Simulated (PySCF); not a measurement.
**Run report: C4H7 (charge +1), geometry relaxation**

C4H7, charge +1, computed with PBE0-D3(BJ)/def2-SVP geometry optimisation, gas phase (PySCF 2.14.0).

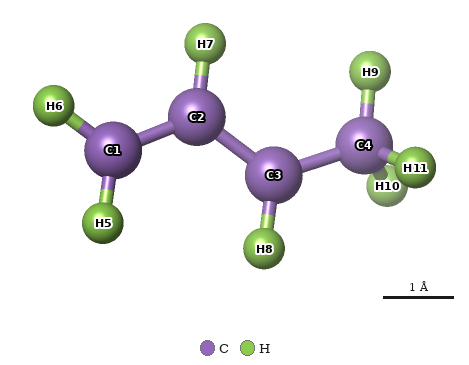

*The starting structure (ball-and-stick view, seen at a tilt; atoms are numbered from 1 in the order of the input).*

Bond lengths as drawn: C–C 1.36 to 1.43 Å and C–H 1.08 to 1.10 Å.

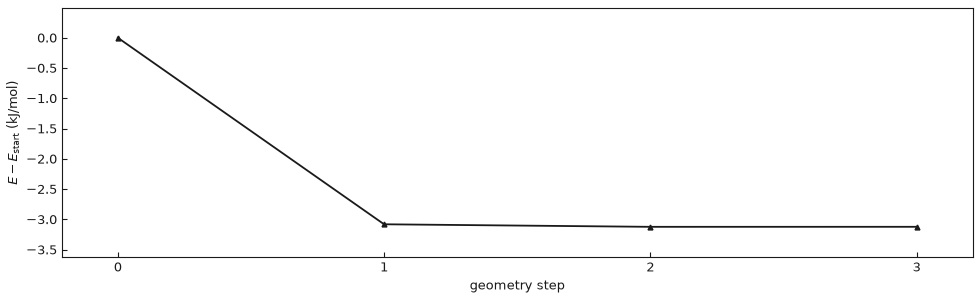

*Progress of the relaxation, step by step (steps are counted from 0).*

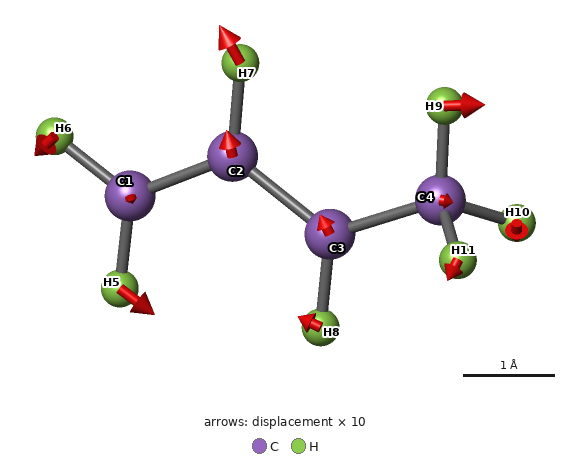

*The starting structure with the displacements as red arrows, magnified 10 times (ball-and-stick view, seen at a tilt). The two geometries are laid on each other by the best rigid fit.*

The energy falls by 3.12 kJ/mol in 3 geometry steps. Largest force component: 0.51 eV/Å at the start, 0.0029 eV/Å at the end. The largest moves after the best rigid fit, 0.049 Å, are those of H5 and H7. By element the largest moves are H 0.049 Å, C 0.032 Å. Among the contacts that change: C3–C4 1.430 → 1.446 Å, C1–H5 1.082 → 1.096 Å, C3–H8 1.087 → 1.100 Å, C2–H7 1.084 → 1.095 Å. Among the angles that change: C1–C2–C3 121.3° → 119.2°. (Atoms are counted from 1 in the order of the input.)

These pictures come from the run below.

Input
```
{"job": {"xc": "PBE0", "basis": "def2-SVP", "d3": "d3bj", "grid": 1, "kind": "geom"}, "charge": 1, "multiplicity": 1}
C      2.311026     0.121382    -0.124885
C      1.139101    -0.463882     0.235473
C      0.043584    -0.496048    -0.636434
C     -1.224630    -1.082442    -0.331532
H      2.442784     0.580887    -1.095111
H      3.157531     0.152581     0.545595
H      1.035850    -0.916928     1.214327
H      0.167460    -0.040443    -1.615856
H     -1.292959    -1.520584     0.661220
H     -1.483697    -1.821864    -1.103726
H     -2.021279    -0.339859    -0.486988
```

The first line tells a small driver script what to run in PySCF; the rest is the geometry in Å.

Run as:
```bash
OMP_NUM_THREADS=1 python <driver script> task.json out
```

The program's output
```
step   0  E = -156.00108692  max force = 0.009839
step   1  E = -156.00226053  max force = 0.001265
step   2  E = -156.00227653  max force = 0.000153
step   3  E = -156.00227640  max force = 0.000056
optimisation converged
```

Trajectory as extended XYZ (Å, eV, eV/Å), 4 frames, from step=0 to step=3
```
11
Properties=species:S:1:pos:R:3:forces:R:3 step=0 energy=-4245.00580
C     2.3110    0.1214   -0.1249   -0.1188   0.0239  -0.1533
C     1.1391   -0.4639    0.2355   -0.3200  -0.1371   0.0302
C     0.0436   -0.4960   -0.6364    0.4358   0.1031   0.1423
C    -1.2246   -1.0824   -0.3315   -0.2146  -0.1477   0.1698
H     2.4428    0.5809   -1.0951    0.0356   0.2256  -0.5059
H     3.1575    0.1526    0.5456    0.4200  -0.0076   0.3774
H     1.0358   -0.9169    1.2143   -0.0278  -0.1671   0.3859
H     0.1675   -0.0404   -1.6159    0.0598   0.2006  -0.4232
H    -1.2930   -1.5206    0.6612   -0.0560  -0.1392   0.2816
H    -1.4837   -1.8219   -1.1037   -0.0059  -0.2622  -0.2717
H    -2.0213   -0.3399   -0.4870   -0.2082   0.3079  -0.0331
11
Properties=species:S:1:pos:R:3:forces:R:3 step=1 energy=-4245.03773
C     2.3111    0.1192   -0.1290    0.0650   0.0147   0.0175
C     1.1407   -0.4726    0.2610    0.0370   0.0027   0.0392
C     0.0534   -0.4967   -0.6200   -0.0367   0.0070  -0.0597
C    -1.2373   -1.0831   -0.3376   -0.0359   0.0032  -0.0347
H     2.4231    0.5767   -1.1202   -0.0172  -0.0194   0.0323
H     3.1792    0.1553    0.5410   -0.0312   0.0064  -0.0465
H     1.0461   -0.9245    1.2539    0.0009   0.0060  -0.0142
H     0.1888   -0.0316   -1.6093    0.0112  -0.0162   0.0470
H    -1.3326   -1.5337    0.6566   -0.0001  -0.0049   0.0110
H    -1.4714   -1.8227   -1.1328    0.0005   0.0113   0.0080
H    -2.0194   -0.3114   -0.5010    0.0066  -0.0108   0.0001
11
Properties=species:S:1:pos:R:3:forces:R:3 step=2 energy=-4245.03817
C     2.3122    0.1150   -0.1255   -0.0014   0.0012  -0.0031
C     1.1414   -0.4747    0.2676   -0.0005   0.0017  -0.0029
C     0.0547   -0.4971   -0.6166    0.0027   0.0001   0.0030
C    -1.2399   -1.0799   -0.3425   -0.0008  -0.0008  -0.0001
H     2.4181    0.5698   -1.1177   -0.0025  -0.0049   0.0079
H     3.1834    0.1530    0.5380    0.0006   0.0008  -0.0040
H     1.0459   -0.9259    1.2603   -0.0004   0.0007  -0.0008
H     0.1981   -0.0316   -1.6032    0.0011  -0.0018   0.0039
H    -1.3415   -1.5325    0.6507   -0.0019   0.0015  -0.0061
H    -1.4721   -1.8163   -1.1407    0.0002   0.0031   0.0024
H    -2.0184   -0.3054   -0.5080    0.0030  -0.0016  -0.0003
11
Properties=species:S:1:pos:R:3:forces:R:3 step=3 energy=-4245.03816
C     2.3133    0.1101   -0.1232   -0.0029  -0.0011   0.0001
C     1.1411   -0.4766    0.2704   -0.0011   0.0015  -0.0017
C     0.0557   -0.4964   -0.6153    0.0000  -0.0023   0.0020
C    -1.2412   -1.0760   -0.3451    0.0023   0.0013   0.0007
H     2.4189    0.5636   -1.1157    0.0011   0.0007  -0.0015
H     3.1854    0.1471    0.5389    0.0011  -0.0012   0.0018
H     1.0439   -0.9272    1.2631   -0.0006  -0.0002   0.0003
H     0.2023   -0.0309   -1.6013    0.0003   0.0002  -0.0010
H    -1.3469   -1.5297    0.6470   -0.0010   0.0001  -0.0005
H    -1.4734   -1.8106   -1.1449    0.0000   0.0005  -0.0003
H    -2.0168   -0.2991   -0.5117    0.0008   0.0005  -0.0001
```

Summary

| quantity | value |
| --- | --- |
| outcome | converged |
| total energy | −156.002276 hartree |
| point group | Cs |
| hardware | 1 CPU thread, shared host |
| wall time | 8.8 s |
| peak memory | 0.49 GiB |

Hardware used: one thread of Arm Neoverse V1. The machine was shared with other jobs.
